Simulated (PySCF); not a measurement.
# C5H9NOSi: what the fields show

Input

```
{"job": {"kind": "uv", "xc": "PBE0", "basis": "def2-SVPD", "nstates": 6, "ntriplets": 2}, "charge": 0, "multiplicity": 1}
C     -1.462896    -1.522213    -0.664128
N     -1.070343    -0.185457    -0.317436
C     -1.876352     0.916145    -0.285552
C     -1.137374     1.987413     0.128090
C      0.175151     1.526995     0.365269
C      0.176348     0.187057     0.084628
O      1.147041    -0.741332     0.137303
Si     2.719019    -0.618434     0.534635
H     -0.611103    -2.045127    -1.098799
H     -1.796006    -2.074740     0.219673
H     -2.276222    -1.489613    -1.388227
H     -2.908566     0.847732    -0.565465
H     -1.486666     2.993133     0.250857
H      1.017795     2.098353     0.698776
H      2.877780    -0.133047     1.905966
H      3.084694    -2.016766     0.365500
H      3.420701     0.281932    -0.380999
```

Launched as:

```sh
OMP_NUM_THREADS=1 python probes_run.py task.json out
```

Geometry: GFN2-xTB.

All numbers below come from PySCF, PBE0/def2-SVPD, SCF density, gas phase.

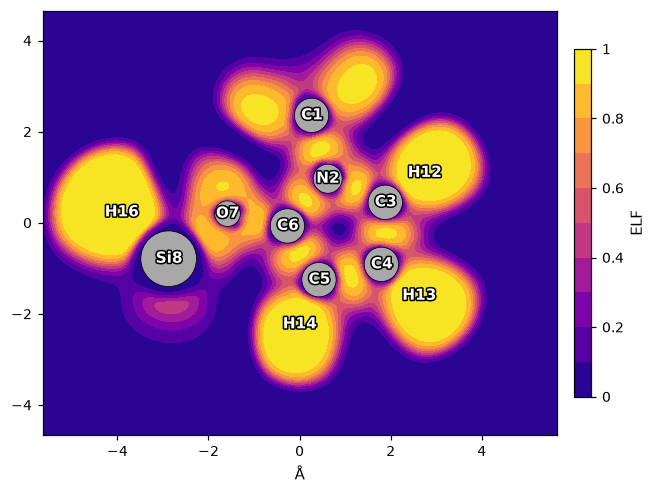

Figure 1. Electron localisation function on the plane of atoms O7, Si8 and H16. Grey discs cover the atomic cores.

What does the map show?

Answer. The section cuts through C, N, O, Si and H sites. C–O (1.34 Å): the ELF peaks at about 0.90 between the atoms, as expected for a polar covalent bond. C–N (1.36 Å): the ELF peaks at about 0.90 between the atoms: a covalent bond. C–C (1.37 Å): the ELF peaks at about 0.95 between the atoms: localised, covalent bonding. Si–O (1.63 Å): the ELF peaks at about 0.90 between the atoms; a polar covalent bond. C–H (1.07 Å): the ELF climbs to about 1 towards the hydrogen, as it does in any bond to H (an ordinary covalent bond to hydrogen). The ELF also peaks beside O7, away from the bonds: lone-pair regions.

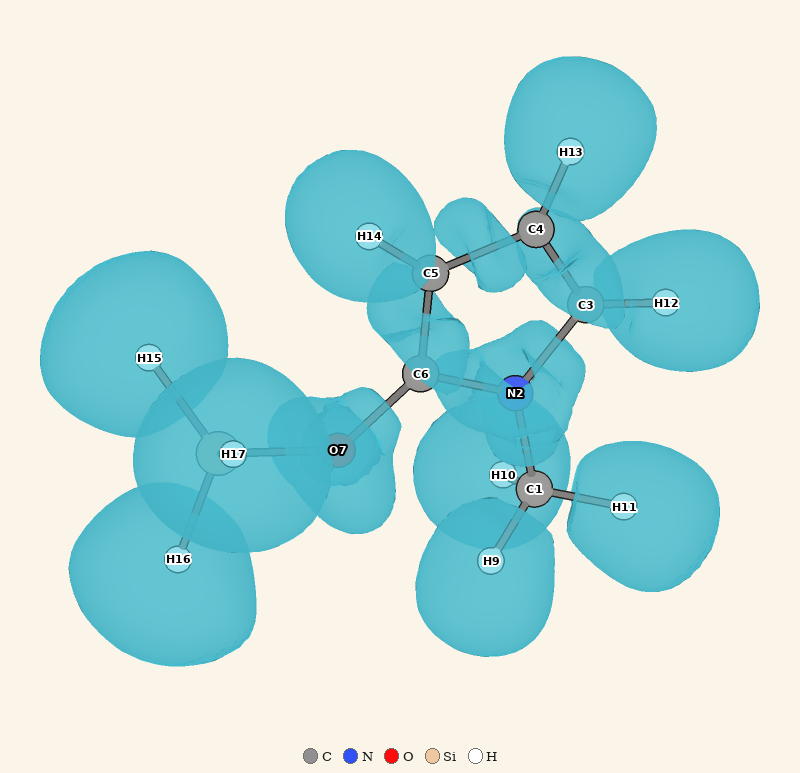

Figure 2. Isosurface of the electron localisation function at 0.75 (cyan), seen at a tilt. Core shells and regions of very low density are left out.

Identify the bonds, lone pairs and shells in this picture.

Answer. At this value the surface marks out three regions between bonded C–C atoms (shared pairs), nine regions around hydrogen nuclei, one region on N in which the atom's valence shell and bonds are merged and one region on O in which the atom's valence shell and bonds are merged.

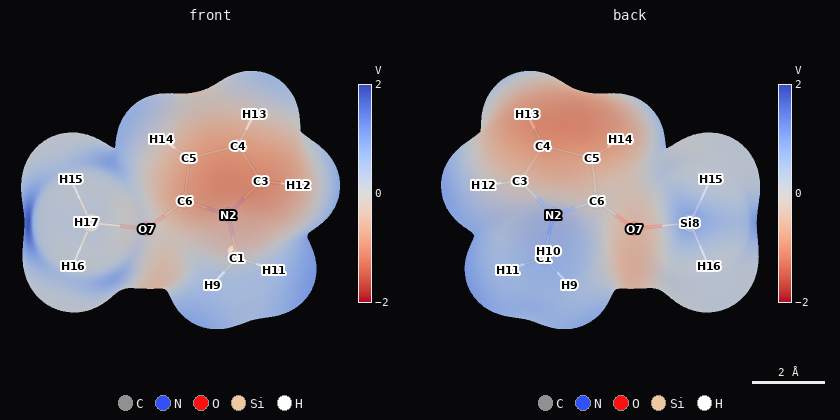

Figure 3. The electrostatic potential painted on the density surface at 0.002 e/bohr³, seen from the front and from behind; red is negative and blue positive.

Describe the electrostatic potential map.

Answer. The most negative region (about −1.1 V) lies over the π face of C4 and C5, the most positive (about +1.7 V) over Si8.

Time and hardware: the TDDFT PBE0/def2-SVPD run behind this (17 atoms in its input) took 81 s of wall time on one thread of Arm Neoverse N1, with a peak memory of 0.96 GiB. The host was shared with other jobs.
